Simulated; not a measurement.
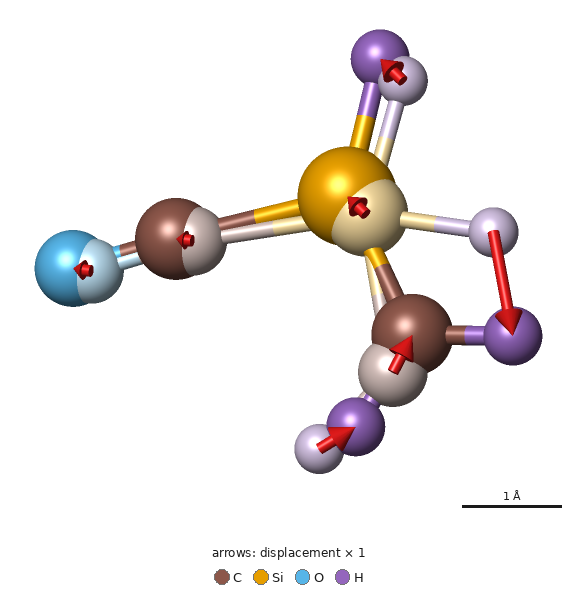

A relaxation of C2H3OSi (charge +1). The starting structure is drawn faded, the final one solid; red arrows show the displacements, at their true length. The two geometries are superimposed by the best rigid fit.

A ball-and-stick model, seen at a tilt.

The run was meant to prepare an end point of a later path (hydrogen shift) calculation, from a guessed geometry; whether the relaxed structure still is that end point isn't judged here.

All numbers below come from RKS PBE-D4/def2-SVP. Set-up: no spin polarisation; force threshold 0.02 eV/Å; at most 50 steps.

Describe the change and its energy.

The energy falls by 570.2 kJ/mol in 11 geometry steps. Largest force component: 5.2 eV/Å at the start, 0.016 eV/Å at the end. The largest move after the best rigid fit is that of an H atom, 1.16 Å. By element the largest moves are H 1.16 Å, C 0.43 Å, Si 0.29 Å, O 0.21 Å. Among the contacts that change: H–Si 1.440 → 2.493 Å, C–H 1.756 → 1.105 Å, H–Si 1.444 → 1.481 Å, C–Si 1.761 → 1.728 Å. New bonds form: C–H (1.76 → 1.11 Å). Bonds break: H–Si (1.44 → 2.49 Å). Bond angles that change, for instance: C–Si–H 154.1° → 141.8°, C–Si–C 97.9° → 107.1°, Si–C–O 171.8° → 177.9°. The run took of the order of 40 core-seconds on a shared host.
